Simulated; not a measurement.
Am⁸⁰⁺ (Z = 95, 15 electrons) in the configuration [Ne] 3s2 3p3. The calculation used the in-house radial solver at this level: scalar-relativistic Kohn-Sham, PBE, spin-unpolarised, spherical densities, point nucleus.

```
Z 95
configuration [Ne] 3s2 3p3 4s0 3d0
relativity scalar-relativistic
functional pbe,pbe
spin unpolarised
nucleus point
c 137.035999084
```

Wanted: the number of electrons inside radius r (solid) and the radial density 4πr²ρ (dashed).

The count levels off at 15 electrons. Half of them lie within 0.0558 bohr, 90 % within 0.157 bohr and 99 % within 0.234 bohr. The radial density has minima at 0.0173 and 0.101 bohr, where the count stands at 1.9 and 10.8; these part the shells that the density resolves.

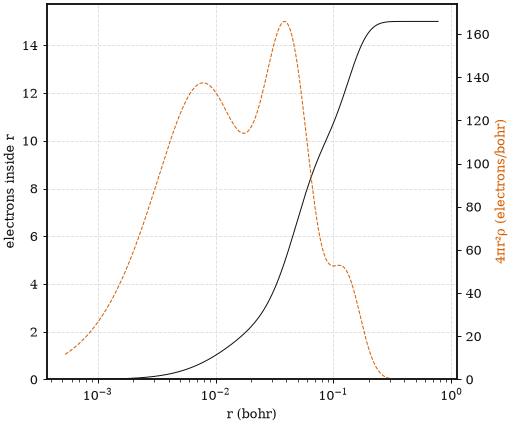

Run time: the run behind this needed 0.11 s (wall time) on one thread (processor not recorded).
